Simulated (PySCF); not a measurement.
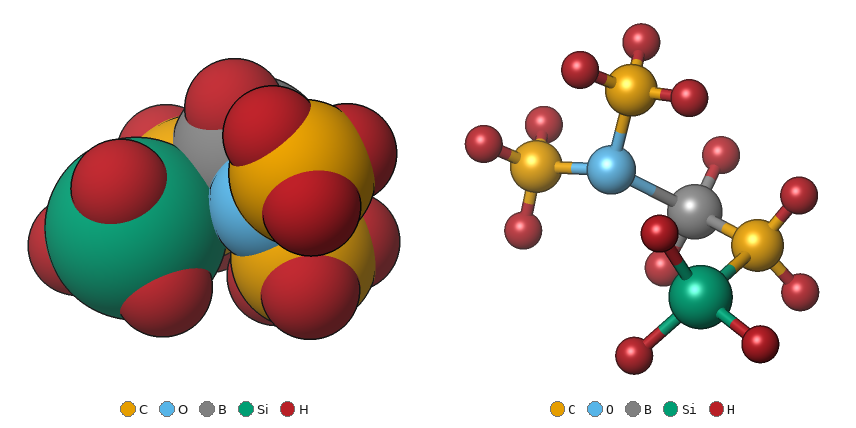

Two views of one molecule.

The geometry was computed by an optimisation with GFN2-xTB. No frequency run is at hand to confirm it as a minimum.

What is the molecular formula?

C₃H₁₃BOSi, 19 atoms: 3 carbon, 13 hydrogen, 1 boron, 1 oxygen and 1 silicon.

What is the point group of this geometry?

C1.

The parts below concern this one geometry. Atoms keep their numbers from picture to picture.

## Geometry

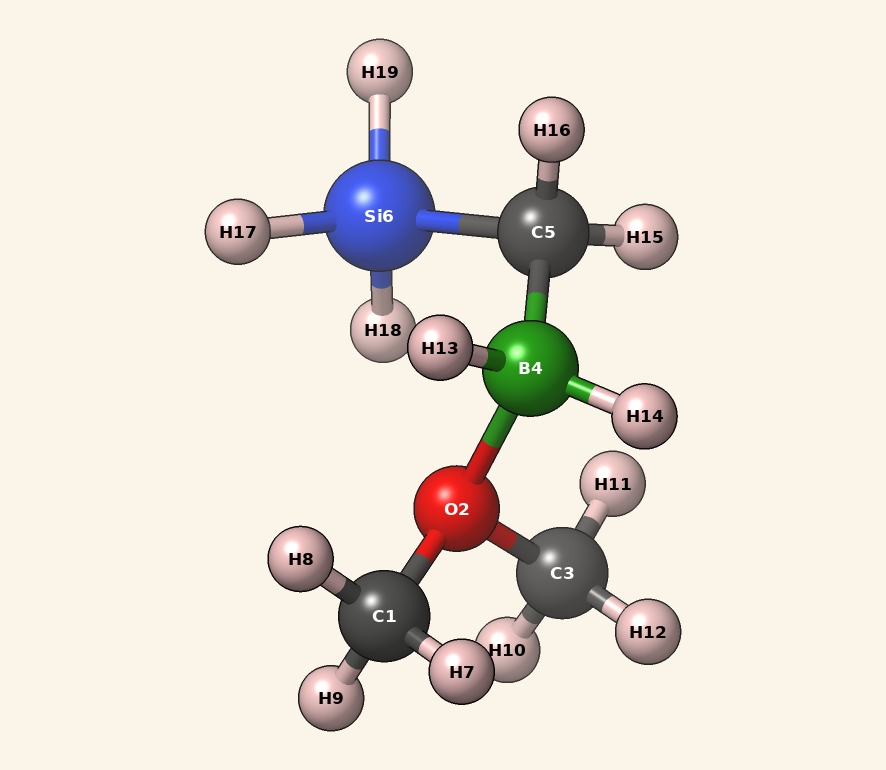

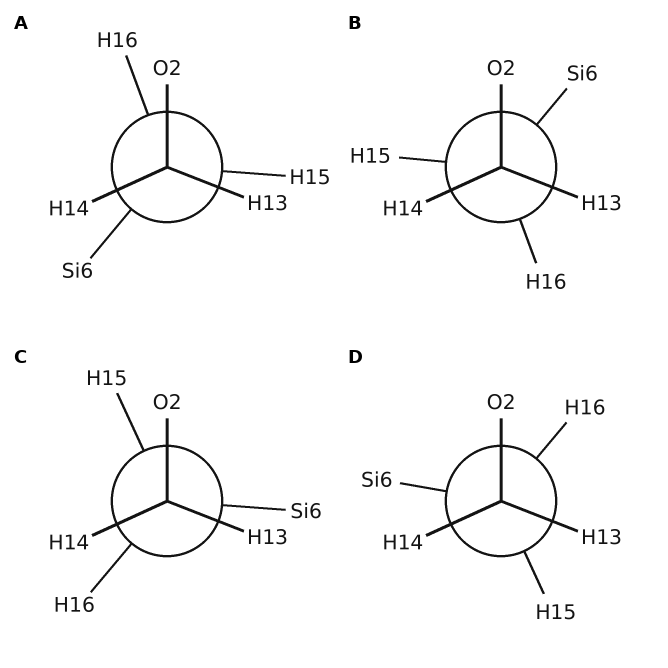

Depth is shown by fading: the farther an atom, the more it takes the colour of the background. Bonds that would overlap in a projection are set slightly apart. No frequency run is at hand to confirm it as a minimum.

Which Newman projection shows the view along B4–C5, with B4 in front?

B. The torsion angle O2–B4–C5–Si6 is 40°, synclinal (gauche).

## Charges

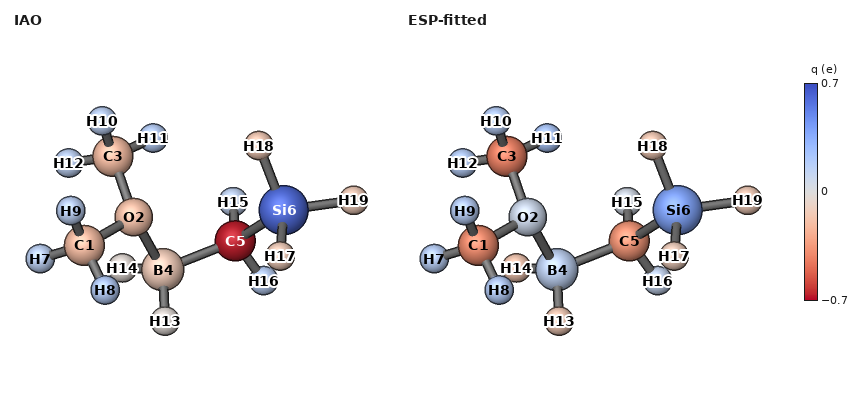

Atomic charges of one calculation by 2 schemes, on one colour scale. No frequency run is at hand to confirm it as a minimum. Computed with PBE0/pcSseg-1 (PySCF 2.14.0).

On which atom do the schemes disagree most?

On C5 (from −0.66 to −0.36 e).

List the charges (e), one line for each set of equivalent atoms.

```tsv
atom	IAO	ESP-fitted
C1	−0.21	−0.39
O2	−0.18	0.08
C3	−0.20	−0.42
B4	−0.13	0.14
C5	−0.66	−0.36
Si6	0.59	0.39
H7	0.15	0.17
H8	0.18	0.19
H9	0.15	0.17
H10	0.15	0.17
H11	0.17	0.21
H12	0.15	0.18
H13	−0.02	−0.14
H14	−0.03	−0.16
H15	0.13	0.05
H16	0.16	0.11
H17	−0.13	−0.12
H18	−0.14	−0.14
H19	−0.13	−0.13
```

## Dipole moment

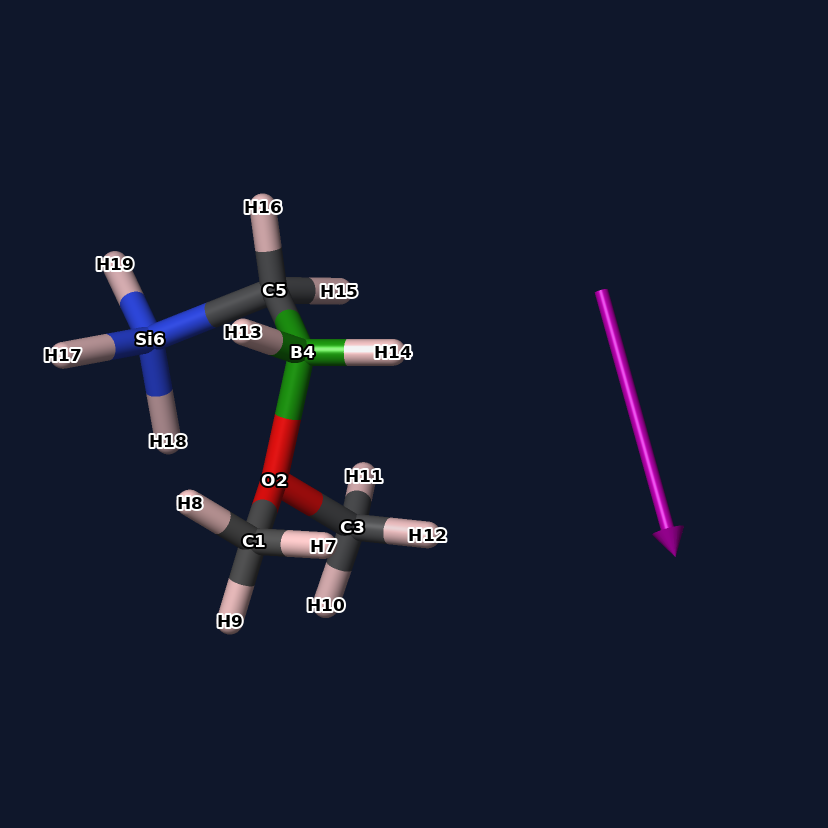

The arrow beside the molecule shows the direction of the dipole moment, from the negative to the positive end (its length means nothing). No frequency run is at hand to confirm it as a minimum. Properties computed with PBE0/pcSseg-1, gas phase (PySCF 2.14.0).

Estimate the dipole moment.

4.47 D; it points from the side of H16, H19 to the side of H9 (the outermost atoms at the two ends).

## NMR shielding

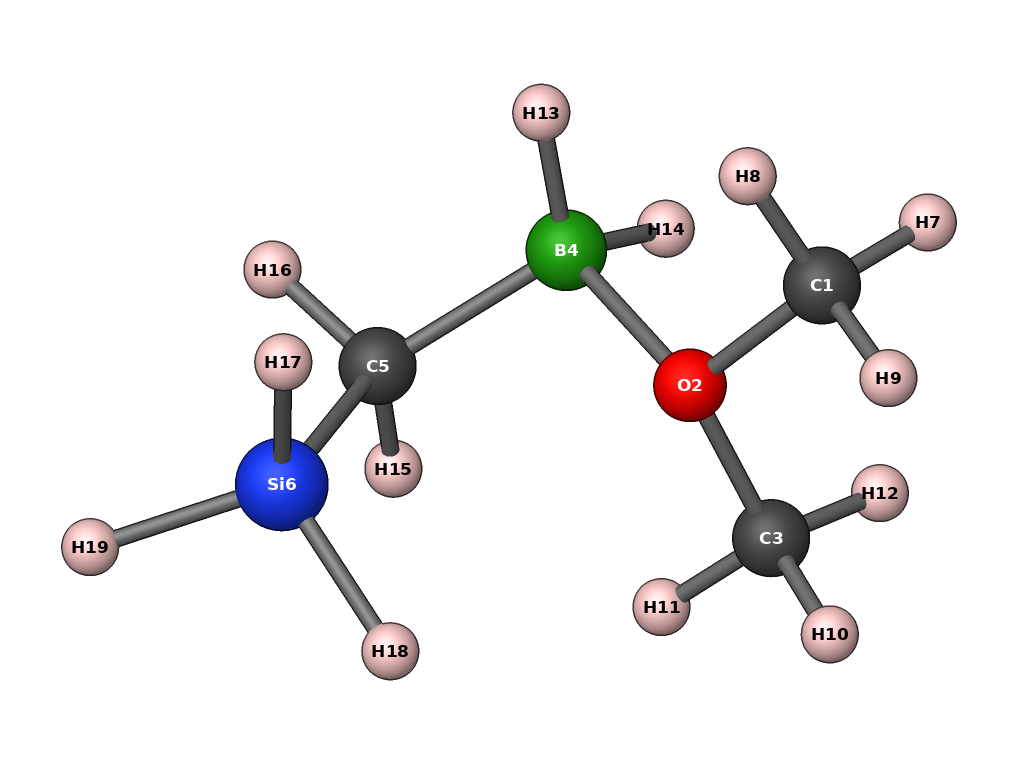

The questions are on isotropic NMR shieldings of the C atoms. No frequency run is at hand to confirm it as a minimum. Level of theory: GIAO PBE0/pcSseg-1 NMR shielding, non-relativistic, gas phase (PySCF 2.14.0).

List the isotropic NMR shieldings of the C atoms.

```tsv
atom	σ (ppm)
C1	118.9
C3	122.4
C5	191.1
```

The geometry is semi-empirical. Around B, Si such bond lengths and angles can be off by a tenth of an ångström or more and by several degrees, and values that hang on the shape move with them.

Timing: the PBE0/pcSseg-1 NMR shielding run behind this (19 atoms in its input) took 24 s (wall time) on one thread (processor not recorded).
